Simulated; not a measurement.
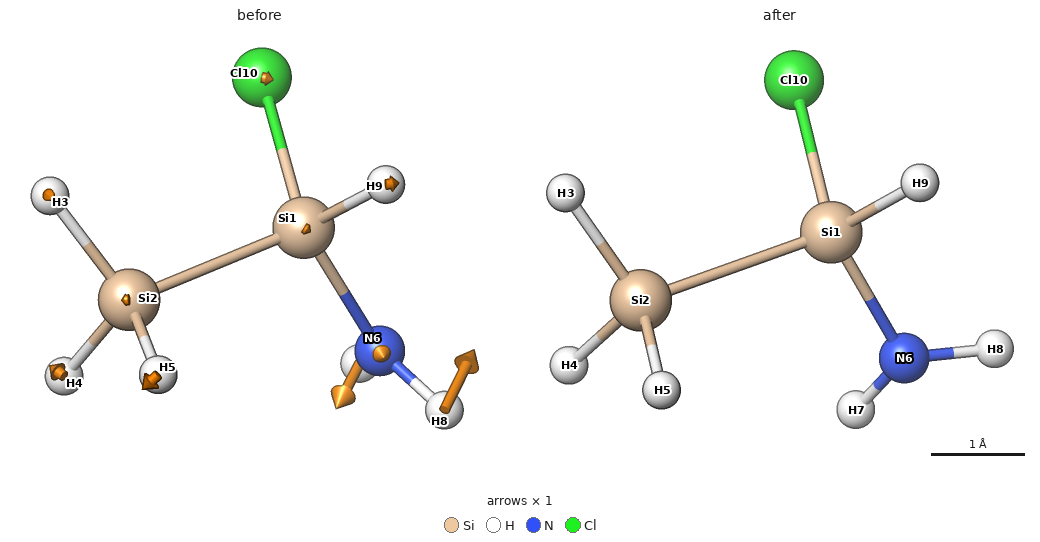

The structure of Si2NH6Cl before (left) and after (right) a relaxation, at one scale. The orange arrows give the displacements, at their true length.

A ball-and-stick model, seen at a tilt.

The run prepares the start of a later molecular dynamics calculation, from a guessed geometry.

Method: RKS PBE-D4/6-31G*.

Input file:
```yaml
crystal:
  periodic: [false, false, false]
  atoms:
    - { symbol: Si, position_ang: [0.0, 0.0, 0.0] }
    - { symbol: Si, position_ang: [0.0, 0.0, 2.22] }
    - { symbol: H, position_ang: [-1.3148, -0.4067, 2.7074] }
    - { symbol: H, position_ang: [1.0096, -0.9353, 2.7074] }
    - { symbol: H, position_ang: [0.3052, 1.342, 2.7074] }
    - { symbol: "N", position_ang: [1.7163, 0.0, -0.6061] }
    - { symbol: H, position_ang: [2.2145, -0.918, -0.7868] }
    - { symbol: H, position_ang: [2.2175, 0.918, -0.7783] }
    - { symbol: H, position_ang: [-0.6877, 1.1914, -0.4862] }
    - { symbol: Cl, position_ang: [-1.0032, -1.7381, -0.7093] }
basis:
  gaussian: { orbitals: "6-31G*" }
hamiltonian:
  xc: pbe
  dispersion: d4
relax:
  f_tol: 0.02
  max_steps: 40
```

Run as
```bash
dft run input.yaml --threads 1 --pin off --max-ram 2048MiB --backend cpu --events-out ev --progress --plain --runs-dir out
```

What changed between the two?

Answer. The largest move after the best rigid fit is that of H8, 0.94 Å. Largest moves by element: H 0.94 Å, N 0.21 Å, Cl 0.14 Å, Si 0.10 Å. Near-neighbour distances that change, for instance: Si1–Si2 2.220 → 2.343 Å, Si1–N6 1.820 → 1.734 Å, N6–H7 1.060 → 1.021 Å, Si1–H9 1.459 → 1.497 Å. Bond angles that change, for instance: H7–N6–H8 120.0° → 110.3°, N6–Si1–Cl10 109.5° → 115.5°, Si2–Si1–H9 109.5° → 114.7°. The energy falls by 14.2 kcal/mol in 8 accepted moves (9 points after the start). The largest force component goes from 2.1 to 0.013 eV/Å. The line search rejected the trial step at point 7 of the run, counted from 0. The run took 25 s on 1 thread of Intel(R) Xeon(R) Platinum 8488C (Sapphire Rapids), on a shared host, peak memory 0.14 GiB.
